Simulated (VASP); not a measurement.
# Band structure of 1T-HfS₂ bilayer, by element

1T-HfS₂ bilayer, with a = 3.616 Å in the plane. An r²SCAN calculation by VASP (a plane-wave cutoff of 350 eV and 12 × 12 × 1 k-points). The size of the dots shows how much of each state lies on each element, as shares of the weight projected on atoms.

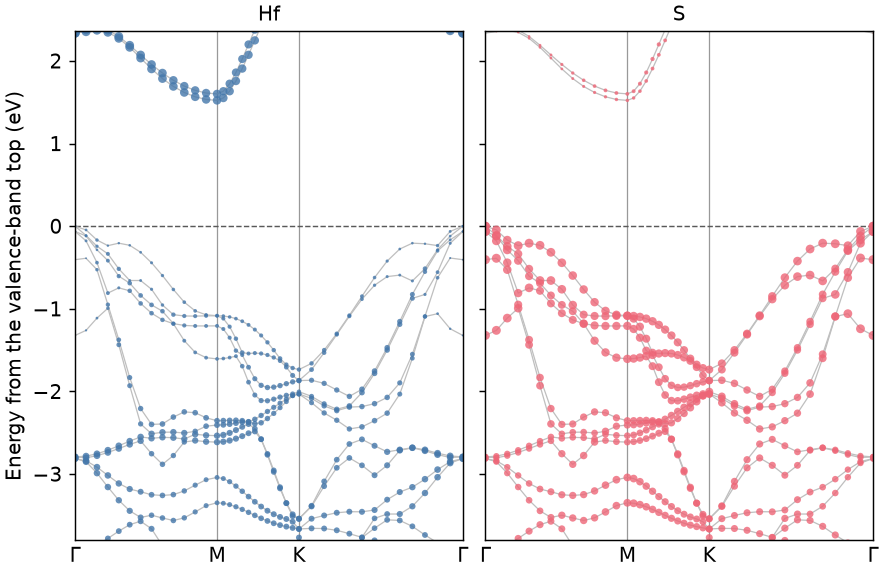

At the valence-band top, at Γ, 93 % of the weight lies on S and 7 % on Hf. At the conduction-band bottom, at M, 86 % of the weight lies on Hf and 14 % on S. Along this path the valence-band top lies at Γ and the conduction-band bottom at M. That makes an indirect gap of 1.52 eV. Vertical transitions start at 2.34 eV, at Γ. Spin–orbit coupling is left out.

The run (VASP, SCF and bands, r2SCAN+rVV10, HfS2, 6 atoms, k-mesh 12×12×1, cutoff 350 eV) took 4 min on 4 MPI ranks of Intel Xeon Platinum 8488C (Sapphire Rapids), shared host.
